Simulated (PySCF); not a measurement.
C₃H₁₃NSi₃

The calculation's input:

```
{"job": {"kind": "nmr", "xc": "PBE0", "basis": "pcSseg-1"}, "charge": 0, "multiplicity": 1}
C     -2.465200     2.399146     0.525343
C     -2.456194     1.112146     0.221018
Si    -0.950882     0.177846    -0.422617
N     -1.596476    -1.263827    -1.117438
C      0.203626    -0.373829     0.983962
Si     1.718018    -1.392450     0.452886
Si     3.110537    -0.228350    -0.971072
H     -1.586466     3.013060     0.407717
H     -3.340861     2.906162     0.903354
H     -3.369902     0.547015     0.360296
H     -0.191528     1.049367    -1.344493
H     -0.961543    -2.003917    -1.366597
H     -2.322051    -1.186882    -1.811295
H     -0.373183    -0.950216     1.707048
H      0.546998     0.514857     1.514314
H      2.413114    -1.825946     1.679241
H      1.232631    -2.642808    -0.161236
H      2.919176     1.225146    -0.919649
H      4.529592    -0.455643    -0.676373
H      2.935445    -0.610198    -2.377141
```

Run with:

```sh
OMP_NUM_THREADS=1 python probes_run.py task.json out
```

Geometry: GFN2-xTB.

All numbers below come from PBE0/pcSseg-1, SCF density, gas phase, non-relativistic in PySCF.

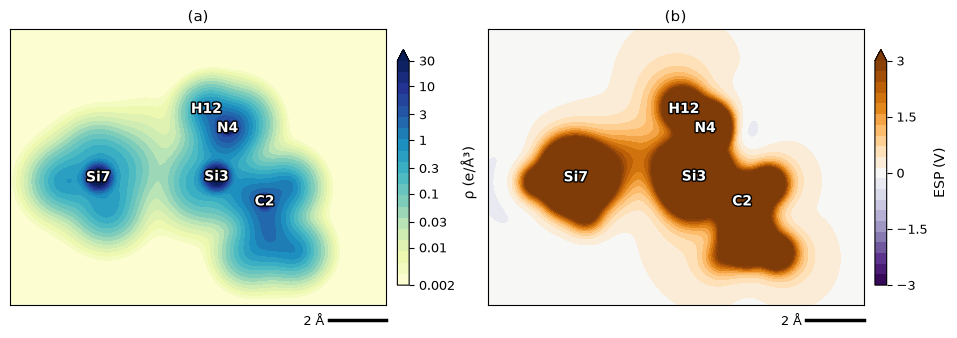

Figure 1. (a) electron density; (b) electrostatic potential on the plane of atoms C2, Si3 and N4.

Read the bonding off the picture.

- Atoms in the plane: C, Si, N and H.
- Si–N (1.73 Å): ρ is about 1.1 e/Å³ halfway.
- C–Si (1.88 Å): ρ at the midpoint is about 0.95 e/Å³.
- N–H (1.01 Å): ρ at the midpoint is about 2.8 e/Å³.
- The potential has no marked negative region in this plane.

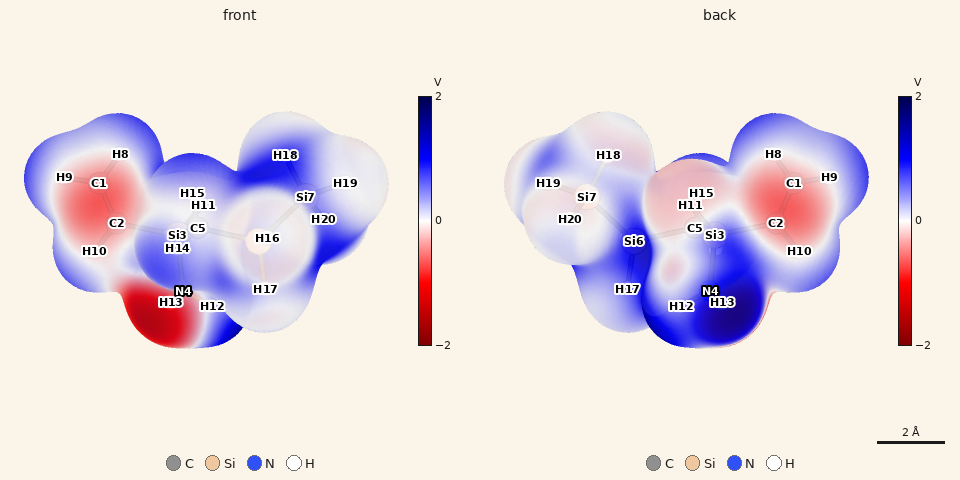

Figure 2. The electrostatic potential painted on the density surface at 0.002 e/bohr³, seen from the front and from behind; red is negative and blue positive.

Describe the electrostatic potential map.

The most negative region (about −1.3 V) lies over N4, the most positive (about +1.5 V) over H12 and H13. N4 is a likely acceptor of a hydrogen bond.

Cost: the PBE0/pcSseg-1 NMR shielding run behind this (20 atoms in its input) took 2.1 min (wall time) on one thread of Intel Xeon at 2.5 GHz, with a peak memory of 0.91 GiB. The host was shared with other jobs, which can slow a run.
